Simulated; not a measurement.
**PbSe: how the settings move a single-point run**

How sensitive is a single-point run of PbSe to its settings? A reference run comes first, then six runs with altered input. The cell is built on a prototype (CsCl type) and needn't be the phase found in nature.

Program: an electronic-structure code. Level of theory: reference: DFT, r2SCAN, plane waves, PAW. These are calculated values, not measurements.

2 further runs of the same task are left out: 2 that didn't finish.

### 1 The structure to begin with

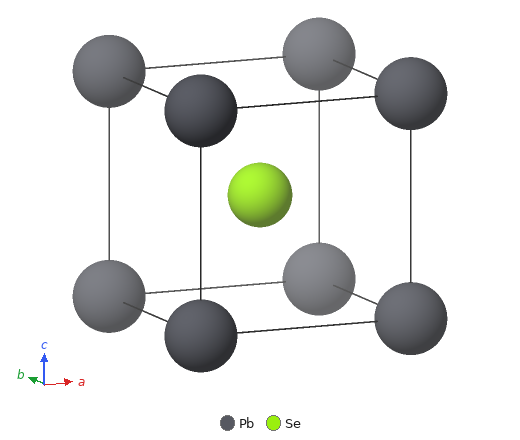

Start, viewed slightly off an axis; lead dark grey, selenium green. Atoms on the faces are drawn again on the opposite ones.

Structure file:

```cif
data_structure
_symmetry_space_group_name_H-M 'P 1'
_symmetry_Int_Tables_number 1
_cell_length_a 3.7682
_cell_length_b 3.7682
_cell_length_c 3.7682
_cell_angle_alpha 90.000
_cell_angle_beta 90.000
_cell_angle_gamma 90.000
_cell_volume 53.50
loop_
_atom_site_label
_atom_site_type_symbol
_atom_site_fract_x
_atom_site_fract_y
_atom_site_fract_z
_atom_site_occupancy
Pb1 Pb 0.00000 0.00000 0.00000 1
Se1 Se 0.50000 0.50000 0.50000 1
```

### 2 Reference

input.yaml reads:

```yaml
crystal:
  lattice:
    - [3.7681579098, 0.0, 0.0]
    - [0.0, 3.7681579098, 0.0]
    - [0.0, 0.0, 3.7681579098]
  atoms:
    - { symbol: Pb, position: [0.0, 0.0, 0.0] }
    - { symbol: Se, position: [0.5, 0.5, 0.5] }
kpoints:
  mp_grid: { grid: [6, 6, 6] }
hamiltonian:
  xc: r2scan
scf:
  occupations: { method: fermi_dirac, width: 0.02 }
  n_extra_bands: 4
output:
  forces: true
  stress: true
  eigenvalues: true
```

Run with:

```sh
dft run input.yaml --threads 4 --pin off --max-ram 3686MiB --backend cpu --events-out ev --progress --plain --runs-dir out
```

What it wrote, shortened:

```text
Warning: RAYON_NUM_THREADS=4 ignored (pool sized by the plan → 4); use --threads N
scf.n_extra_bands = 4 over 15 filled bands (N_el = 30.0): the run solves 19 bands
[...]
Pseudopotentials: kind: paw
Pseudopotential: Pb, paw, valence charge 14, recommended cutoff 500 eV (meta_gga), Pb.paw
Pseudopotential: Se, paw, valence charge 16, recommended cutoff 500 eV (meta_gga), Se.paw
Functional definition: r2SCAN
[...]
Crystal: 2 atoms, lattice volume = 53.504 Å³
Basis set: ecut = 500 eV, 1357 PW (Γ), exchange–correlation on 120×120×120 points (64 copies of the dense FFT grid, shifted against one another)
Bands: 19, of which v1, the nominal top of the filled ones, is band 15 counted from 1 (14 counted from 0)
Symmetry: 48 space group operations
Space group: Pm-3m (ITA 221), of the structure as read, at distance tolerance 3.8e-5 Å
k-points: 20 of 216
[...]
SCF iter   1: F=—  HF=-17399.810270 eV  |F-HF|=—  |Δ(HF+E_count)|=         —  Δρ=8.35e-3  dr2=6.64e-2  dr2_τ=5.29e-3  ethr=1.77e-3  ⟨swp⟩=6.8  Hψ=1938  notcnv=0
[...]
SCF iter   6: F=-17399.802452 eV  HF=-17399.802452 eV  |F-HF|=3.22e-8  |Δ(HF+E_count)|=   5.43e-7  Δρ=1.19e-5  dr2=7.07e-8  dr2_τ=6.14e-9  ethr=3.33e-10  ⟨swp⟩=4.0  Hψ=1859  notcnv=0
[...]
SCF converged after 6 iterations
Free energy (F): -17399.802452 eV
[...]
E sigma→0 (E₀):  -17399.801940 eV
Entropy (-TS):   -0.001025 eV (-0.512 meV/atom)
Fermi energy:    9.705612 eV
[...]
--- Forces (eV/Å), atoms counted from 1 ---
  atom   1  Pb    -0.00000000    -0.00000000     0.00000000
  atom   2  Se     0.00000000    -0.00000000    -0.00000000
[...]
--- Stress (GPa, compression-positive) ---
       -0.002161       0.000000       0.000000
        0.000000      -0.002161       0.000000
        0.000000       0.000000      -0.002161
  P = ⅓ Tr σ = -0.0022 GPa (-0.022 kbar)
--- Band table (eV; the first three rows and the last of 20) ---
  k-point 0: bands = ["-37.8776", "-37.8776", "-37.8776", "-37.8765", "-37.8765", "-8.1360", "-8.1360", "-7.9763", "-7.9763", "-7.9763", "-4.1739", "2.4345", "7.9852", "7.9852", "7.9852", "15.2256", "15.2256", "16.0734", "16.0734"]
[...]
```

It took 2 s on 4 threads of Arm Neoverse N1, shared host; peak memory 0.45 GiB.

### 3 Changing settings: occupations.width 0.05

input.yaml: that of step 2 with these lines changed.

```diff
@@ -13,3 +13,3 @@
 scf:
-  occupations: { method: fermi_dirac, width: 0.02 }
+  occupations: { method: fermi_dirac, width: 0.05 }
   n_extra_bands: 4
```

Run with:

```sh
dft run input.yaml --threads 4 --pin off --max-ram 3686MiB --backend cpu --events-out ev --progress --plain --runs-dir out
```

What it wrote, shortened:

```text
Warning: RAYON_NUM_THREADS=4 ignored (pool sized by the plan → 4); use --threads N
scf.n_extra_bands = 4 over 15 filled bands (N_el = 30.0): the run solves 19 bands
[...]
[... 4 set-up lines as earlier in the session ...]
[...]
Crystal: 2 atoms, lattice volume = 53.504 Å³
Basis set: ecut = 500 eV, 1357 PW (Γ), exchange–correlation on 120×120×120 points (64 copies of the dense FFT grid, shifted against one another)
Bands: 19, of which v1, the nominal top of the filled ones, is band 15 counted from 1 (14 counted from 0)
[... 2 set-up lines as earlier in the session ...]
k-points: 20 of 216
[...]
SCF iter   6: F=-17399.804503 eV  HF=-17399.804503 eV  |F-HF|=7.78e-8  |Δ(HF+E_count)|=   1.22e-7  Δρ=1.61e-5  dr2=9.94e-8  dr2_τ=5.95e-9  ethr=3.33e-10  ⟨swp⟩=4.8  Hψ=1926  notcnv=0
[...]
SCF converged after 6 iterations
Free energy (F): -17399.804503 eV
[...]
E sigma→0 (E₀):  -17399.802269 eV
Entropy (-TS):   -0.004468 eV (-2.234 meV/atom)
Fermi energy:    9.697077 eV
[...]
--- Forces (eV/Å), atoms counted from 1 ---
  atom   1  Pb    -0.00000000    -0.00000000     0.00000000
  atom   2  Se     0.00000000     0.00000000    -0.00000000
[...]
--- Stress (GPa, compression-positive) ---
       -0.067629      -0.000000       0.000000
       -0.000000      -0.067629      -0.000000
        0.000000      -0.000000      -0.067629
  P = ⅓ Tr σ = -0.0676 GPa (-0.676 kbar)
--- Band table (eV; the first three rows and the last of 20) ---
  k-point 0: bands = ["-37.8929", "-37.8929", "-37.8929", "-37.8919", "-37.8919", "-8.1298", "-8.1298", "-7.9703", "-7.9703", "-7.9703", "-4.1802", "2.4342", "7.9796", "7.9796", "7.9796", "15.2245", "15.2245", "16.0728", "16.0728"]
[...]
```

It took 1.9 s on 4 threads of Arm Neoverse N1, shared host; peak memory 0.46 GiB.

Changing the smearing hardly moves the energy: -0.2 meV/atom.

### 4 Variant: mp_grid.grid [3, 3, 3]

input.yaml: that of step 2 with these lines changed.

```diff
@@ -9,3 +9,3 @@
 kpoints:
-  mp_grid: { grid: [6, 6, 6] }
+  mp_grid: { grid: [3, 3, 3] }
 hamiltonian:
```

Run with:

```sh
dft run input.yaml --threads 4 --pin off --max-ram 3686MiB --backend cpu --events-out ev --progress --plain --runs-dir out
```

What it wrote, shortened:

```text
Warning: RAYON_NUM_THREADS=4 ignored (pool sized by the plan → 4); use --threads N
scf.n_extra_bands = 4 over 15 filled bands (N_el = 30.0): the run solves 19 bands
[...]
[... 4 set-up lines as earlier in the session ...]
[...]
Crystal: 2 atoms, lattice volume = 53.504 Å³
Basis set: ecut = 500 eV, 1357 PW (Γ), exchange–correlation on 120×120×120 points (64 copies of the dense FFT grid, shifted against one another)
Bands: 19, of which v1, the nominal top of the filled ones, is band 15 counted from 1 (14 counted from 0)
[... 2 set-up lines as earlier in the session ...]
k-points: 4 of 27
[...]
SCF iter   1: F=—  HF=-17399.813443 eV  |F-HF|=—  |Δ(HF+E_count)|=         —  Δρ=8.41e-3  dr2=6.11e-2  dr2_τ=5.04e-3  ethr=1.77e-3  ⟨swp⟩=6.5  Hψ=371  notcnv=0
[...]
SCF iter   7: F=-17399.813431 eV  HF=-17399.813431 eV  |F-HF|=3.24e-10  |Δ(HF+E_count)|=   2.29e-9  Δρ=5.80e-6  dr2=1.44e-8  dr2_τ=4.86e-10  ethr=3.33e-10  ⟨swp⟩=5.5  Hψ=317  notcnv=0
[...]
SCF converged after 7 iterations
Free energy (F): -17399.813431 eV
[...]
E sigma→0 (E₀):  -17399.813431 eV
Fermi energy:    10.142590 eV
[...]
--- Forces (eV/Å), atoms counted from 1 ---
  atom   1  Pb    -0.00000000    -0.00000000    -0.00000000
  atom   2  Se     0.00000000    -0.00000000    -0.00000000
[...]
--- Stress (GPa, compression-positive) ---
       -0.336330      -0.000000       0.000000
        0.000000      -0.336330       0.000000
        0.000000       0.000000      -0.336330
  P = ⅓ Tr σ = -0.3363 GPa (-3.363 kbar)
--- Band table (eV) ---
  k-point 0: bands = ["-37.8992", "-37.8992", "-37.8992", "-37.8989", "-37.8989", "-8.1164", "-8.1164", "-7.9573", "-7.9573", "-7.9573", "-4.1908", "2.4389", "7.9605", "7.9605", "7.9605", "15.2429", "15.2429", "16.0702", "16.0702"]
[...]
```

It took 1.1 s on 4 threads of Arm Neoverse N1, shared host; peak memory 0.41 GiB.

Changing the k-point mesh moves the energy by -5.5 meV/atom, and the pressure goes from 0.0 to -0.3 GPa and a gap of 1.77 eV opens on the mesh. The energy is not variational in the mesh, so the sign tells nothing. A gap read on a mesh depends on which points the mesh holds, and a coarse mesh shifts the density too. Cost: 7 SCF cycles against 6, 1.1 s against 2 s.

### 5 Changing settings: occupations.method cold, occupations.width 0.05

input.yaml: that of step 2 with these lines changed.

```diff
@@ -13,3 +13,3 @@
 scf:
-  occupations: { method: fermi_dirac, width: 0.02 }
+  occupations: { method: cold, width: 0.05 }
   n_extra_bands: 4
```

Run with:

```sh
dft run input.yaml --threads 4 --pin off --max-ram 3686MiB --backend cpu --events-out ev --progress --plain --runs-dir out
```

What it wrote, shortened:

```text
Warning: RAYON_NUM_THREADS=4 ignored (pool sized by the plan → 4); use --threads N
scf.n_extra_bands = 4 over 15 filled bands (N_el = 30.0): the run solves 19 bands
[...]
[... 4 set-up lines as earlier in the session ...]
[...]
Crystal: 2 atoms, lattice volume = 53.504 Å³
Basis set: ecut = 500 eV, 1357 PW (Γ), exchange–correlation on 120×120×120 points (64 copies of the dense FFT grid, shifted against one another)
Bands: 19, of which v1, the nominal top of the filled ones, is band 15 counted from 1 (14 counted from 0)
[... 2 set-up lines as earlier in the session ...]
k-points: 20 of 216
[...]
SCF converged after 6 iterations
Stability not checked: this state was not tested for a lower state beside it, because cold or Methfessel-Paxton smearing, or corrected tetrahedra, fill the levels in a way that the test cannot read (fill_not_monotonic; see scf.lower_state_search)
Free energy (F): -17399.801971 eV
[...]
E sigma→0 (E₀):  -17399.801802 eV
Entropy (-TS):   -0.000505 eV (-0.253 meV/atom)
Fermi energy:    9.711275 eV
[...]
--- Forces (eV/Å), atoms counted from 1 ---
  atom   1  Pb    -0.00000000     0.00000000     0.00000000
  atom   2  Se     0.00000000    -0.00000000     0.00000000
[...]
--- Stress (GPa, compression-positive) ---
        0.000562       0.000000       0.000000
       -0.000000       0.000562       0.000000
        0.000000       0.000000       0.000562
  P = ⅓ Tr σ = 0.0006 GPa (0.006 kbar)
--- Band table (eV; the first three rows and the last of 20) ---
  k-point 0: bands = ["-37.8770", "-37.8770", "-37.8770", "-37.8760", "-37.8760", "-8.1362", "-8.1362", "-7.9766", "-7.9766", "-7.9766", "-4.1736", "2.4345", "7.9854", "7.9854", "7.9854", "15.2256", "15.2256", "16.0734", "16.0734"]
[...]
```

Run time: 2 s. Hardware: 4 threads of Arm Neoverse N1, shared host; peak memory 0.45 GiB.

Changing the smearing leaves the energy as it was (+0.1 meV/atom).

### 6 Changing settings: xc_grid 3

input.yaml: that of step 2 with these lines changed.

```diff
@@ -19 +19,3 @@
   eigenvalues: true
+basis:
+  xc_grid: 3
```

Run with:

```sh
dft run input.yaml --threads 4 --pin off --max-ram 3686MiB --backend cpu --events-out ev --progress --plain --runs-dir out
```

What it wrote, shortened:

```text
Warning: RAYON_NUM_THREADS=4 ignored (pool sized by the plan → 4); use --threads N
scf.n_extra_bands = 4 over 15 filled bands (N_el = 30.0): the run solves 19 bands
[...]
[... 4 set-up lines as earlier in the session ...]
[...]
Crystal: 2 atoms, lattice volume = 53.504 Å³
Basis set: ecut = 500 eV, 1357 PW (Γ), exchange–correlation on 90×90×90 points (27 copies of the dense FFT grid, shifted against one another)
Bands: 19, of which v1, the nominal top of the filled ones, is band 15 counted from 1 (14 counted from 0)
[... 2 set-up lines as earlier in the session ...]
k-points: 20 of 216
[...]
SCF iter   6: F=-17399.802450 eV  HF=-17399.802450 eV  |F-HF|=3.22e-8  |Δ(HF+E_count)|=   5.42e-7  Δρ=1.19e-5  dr2=7.06e-8  dr2_τ=6.14e-9  ethr=3.33e-10  ⟨swp⟩=4.0  Hψ=1852  notcnv=0
[...]
SCF converged after 6 iterations
Free energy (F): -17399.802450 eV
[...]
E sigma→0 (E₀):  -17399.801937 eV
Entropy (-TS):   -0.001025 eV (-0.512 meV/atom)
Fermi energy:    9.705612 eV
[...]
--- Forces (eV/Å), atoms counted from 1 ---
  atom   1  Pb    -0.00000000     0.00000000    -0.00000000
  atom   2  Se     0.00000000     0.00000000     0.00000000
[...]
--- Stress (GPa, compression-positive) ---
       -0.002176       0.000000       0.000000
        0.000000      -0.002176       0.000000
        0.000000       0.000000      -0.002176
  P = ⅓ Tr σ = -0.0022 GPa (-0.022 kbar)
--- Band table (eV; the first three rows and the last of 20) ---
  k-point 0: bands = ["-37.8776", "-37.8776", "-37.8776", "-37.8765", "-37.8765", "-8.1360", "-8.1360", "-7.9763", "-7.9763", "-7.9763", "-4.1739", "2.4345", "7.9852", "7.9852", "7.9852", "15.2256", "15.2256", "16.0734", "16.0734"]
[...]
```

Wall time 1.8 s (4 threads of Arm Neoverse N1, shared host); peak memory 0.39 GiB.

Changing the numerical grids leaves the energy as it was (0.0 meV/atom).

### 7 Variant: occupations.method gaussian, occupations.width 0.05

input.yaml: that of step 2 with these lines changed.

```diff
@@ -13,3 +13,3 @@
 scf:
-  occupations: { method: fermi_dirac, width: 0.02 }
+  occupations: { method: gaussian, width: 0.05 }
   n_extra_bands: 4
```

Run with:

```sh
dft run input.yaml --threads 4 --pin off --max-ram 3686MiB --backend cpu --events-out ev --progress --plain --runs-dir out
```

What it wrote, shortened:

```text
Warning: RAYON_NUM_THREADS=4 ignored (pool sized by the plan → 4); use --threads N
scf.n_extra_bands = 4 over 15 filled bands (N_el = 30.0): the run solves 19 bands
[...]
[... 4 set-up lines as earlier in the session ...]
[...]
Crystal: 2 atoms, lattice volume = 53.504 Å³
Basis set: ecut = 500 eV, 1357 PW (Γ), exchange–correlation on 120×120×120 points (64 copies of the dense FFT grid, shifted against one another)
Bands: 19, of which v1, the nominal top of the filled ones, is band 15 counted from 1 (14 counted from 0)
[... 2 set-up lines as earlier in the session ...]
k-points: 20 of 216
[...]
SCF iter   6: F=-17399.802460 eV  HF=-17399.802460 eV  |F-HF|=2.44e-8  |Δ(HF+E_count)|=   5.61e-7  Δρ=1.15e-5  dr2=6.96e-8  dr2_τ=6.13e-9  ethr=3.33e-10  ⟨swp⟩=4.4  Hψ=2036  notcnv=0
[...]
SCF converged after 6 iterations
Free energy (F): -17399.802460 eV
[...]
E sigma→0 (E₀):  -17399.801960 eV
Entropy (-TS):   -0.001000 eV (-0.500 meV/atom)
Fermi energy:    9.707139 eV
[...]
--- Forces (eV/Å), atoms counted from 1 ---
  atom   1  Pb    -0.00000000    -0.00000000     0.00000000
  atom   2  Se     0.00000000    -0.00000000    -0.00000000
[...]
--- Stress (GPa, compression-positive) ---
        0.000167      -0.000000       0.000000
        0.000000       0.000167       0.000000
        0.000000       0.000000       0.000167
  P = ⅓ Tr σ = 0.0002 GPa (0.002 kbar)
--- Band table (eV; the first three rows and the last of 20) ---
  k-point 0: bands = ["-37.8771", "-37.8771", "-37.8771", "-37.8761", "-37.8761", "-8.1362", "-8.1362", "-7.9765", "-7.9765", "-7.9765", "-4.1737", "2.4345", "7.9854", "7.9854", "7.9854", "15.2256", "15.2256", "16.0734", "16.0734"]
[...]
```

Run time: 2 s. Hardware: 4 threads of Arm Neoverse N1, shared host; peak memory 0.45 GiB.

Changing the smearing leaves the energy as it was (0.0 meV/atom).

### 8 A further run, with the input changed

input.yaml: that of step 2 with these lines changed.

```diff
@@ -14,3 +14,3 @@
   occupations: { method: fermi_dirac, width: 0.02 }
-  n_extra_bands: 4
+  n_extra_bands: 0
 output:
```

Run with:

```sh
dft run input.yaml --threads 4 --pin off --max-ram 3686MiB --backend cpu --events-out ev --progress --plain --runs-dir out
```

What it wrote:

```text
Error: inconsistent input (scf.n_extra_bands, scf.occupations.method): n_bands = 15 leaves no empty band above the 15 bands per channel that the deck's 30 electrons occupy, and the occupations search for the Fermi level (a smearing at a finite width, or tetrahedra): a level found among occupied bands alone can fill a metal as an insulator; raise scf.n_extra_bands until at least 16 bands are solved (omitted, it auto-derives to 19) (see scf.n_extra_bands in the input reference)
```

Run time: 0.21 s. Hardware: 4 threads of Arm Neoverse N1, shared host; peak memory 0.09 GiB.

### 9 Why it ended so

Nothing was computed: the input was turned down at the start. The line that matters: «inconsistent input (scf.n_extra_bands, scf.occupations.method): n_bands = 15 leaves no empty band above the 15 bands per channel that the deck's 30 electrons occupy ...»

In the input, scf.n_extra_bands is 0. The band count leaves no room above the highest filled state.

Remedy: set scf.n_extra_bands to 4.

### 10 All runs together

| run | ending | energy change | pressure (GPa) | gap (eV) | force (eV/Å) | cycles | time |
| --- | --- | --- | --- | --- | --- | --- | --- |
| reference | converged | 0 | 0.0 | 0.00 | 0.00 | 6 | 2 s |
| 1: occupations.width 0.05 | converged | -0.2 meV/atom (σ→0) | -0.1 | 0.00 | 0.00 | 6 | 1.9 s |
| 2: mp_grid.grid [3, 3, 3] | converged | -5.5 meV/atom | -0.3 | 1.77 | 0.00 | 7 | 1.1 s |
| 3: occupations.method cold, occupations.width 0.05 | converged | +0.1 meV/atom (σ→0) | 0.0 | 0.00 | 0.00 | 6 | 2 s |
| 4: xc_grid 3 | converged | 0.0 meV/atom | 0.0 | 0.00 | 0.00 | 6 | 1.8 s |
| 5: occupations.method gaussian, occupations.width 0.05 | converged | 0.0 meV/atom (σ→0) | 0.0 | 0.00 | 0.00 | 6 | 2 s |
| 6: n_extra_bands 0 | refused | - | - | - | - | - | 0.21 s |

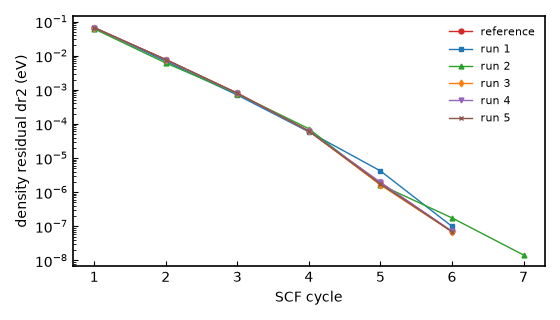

Residual by cycle in the longest SCF loop of each run; runs are numbered as in the table.

Semilocal functionals close small gaps, so the missing gap need not be the real solid's. 1 of the 6 altered inputs did not end normally.
